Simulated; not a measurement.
C₃H₇BZn

```tsv
atom	x (Å)	y (Å)	z (Å)
C	-2.6390	-1.1576	0.6805
C	-1.5295	-0.9623	1.4194
C	-0.6375	1.2179	-0.0145
B	-0.4761	0.1643	1.1600
Zn	-0.9655	1.2755	3.0486
H	-3.2968	-2.0133	0.8245
H	-2.9260	-0.4706	-0.1134
H	-1.3219	-1.7108	2.1890
H	-1.6619	1.5551	-0.2112
H	-0.3012	0.6994	-0.9291
H	0.0007	2.1036	0.0778
H	0.6370	-0.0519	1.5711
```

Geometry: B3LYP/6-31G*.

Level of theory: isolated molecule in a Gaussian basis; Kohn-Sham density functional theory, functional PBE0.

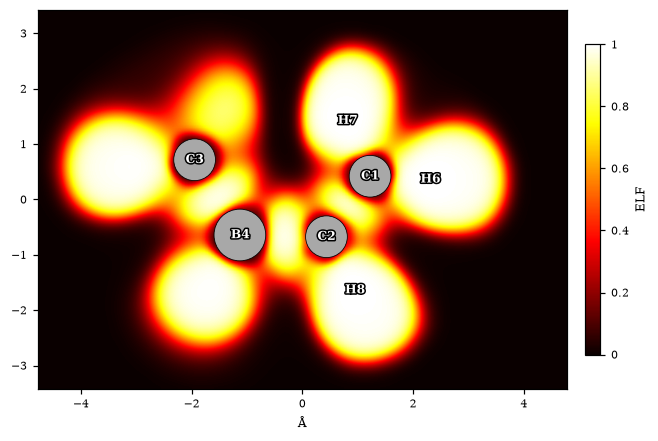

Figure 1. Electron localisation function on the plane of atoms C1, C2 and B4. Grey discs cover the atomic cores.

> What does the map show?

- The plane passes through C, B and H nuclei.
- C–C (1.35 Å): the ELF peaks at about 0.95 between the atoms (localised, covalent bonding).
- C–B (1.56 Å): the ELF peaks at about 1 between the atoms, as expected for a shared electron pair.
- C–H (1.09 Å): the ELF climbs to about 1 towards the hydrogen, as it does in any bond to H: a covalent bond by its length.

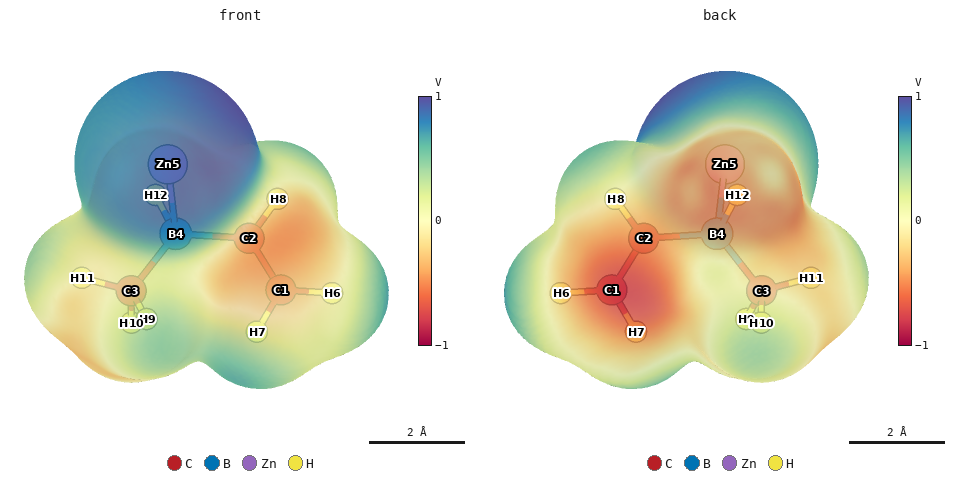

Figure 2. The molecular electrostatic potential painted on the density surface at 0.002 e/bohr³, seen from the front and from behind; red is negative and blue positive.

> Where is the surface potential most negative and most positive?

The most negative region (about −0.8 V) lies over the π face of C1 and C2, the most positive (about +1.0 V) over Zn5.

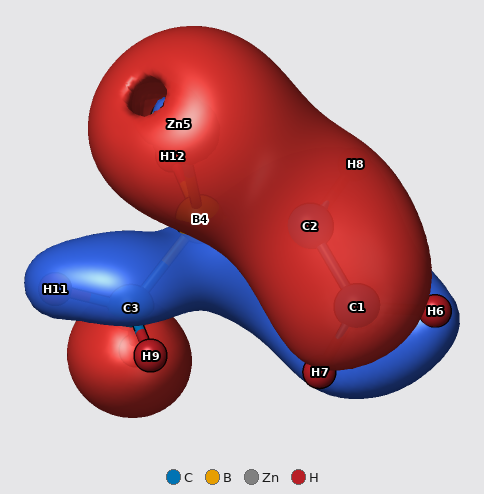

Figure 3. The HOMO−1 at ±0.06 Å⁻³ᐟ² (blue and red are the two phases), seen across its widest extent.

> Where does this orbital lie, and at what energy?

Its weight (Hirshfeld) is mainly on C2 (about 30 %), C1 (about 25 %), Zn5 (about 15 %), B4 (about 10 %) and C3 (about 5 %). Its energy is −8.30 eV.

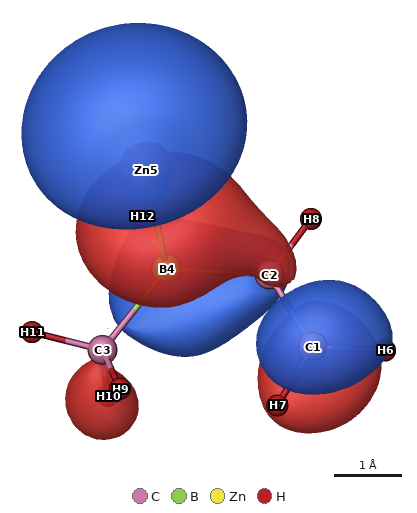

Figure 4. The LUMO at ±0.08 Å⁻³ᐟ² (blue and red are the two phases), seen across its widest extent.

> Where does this orbital lie, and at what energy?

Its weight (Hirshfeld) is mainly on Zn5 (about 45 %), B4 (about 20 %), C1 (about 15 %) and C2 (about 5 %). Its energy is −2.14 eV.

Timing: the run behind this (12 atoms in its input) took 5.7 s of wall time on 2 threads of Arm Neoverse V2. Command: `dft run input.yaml --threads 2 --pin off --max-ram 4350MiB --events-out events.jsonl --progress --plain --runs-dir runs`. The host was shared, and the program was a development build.
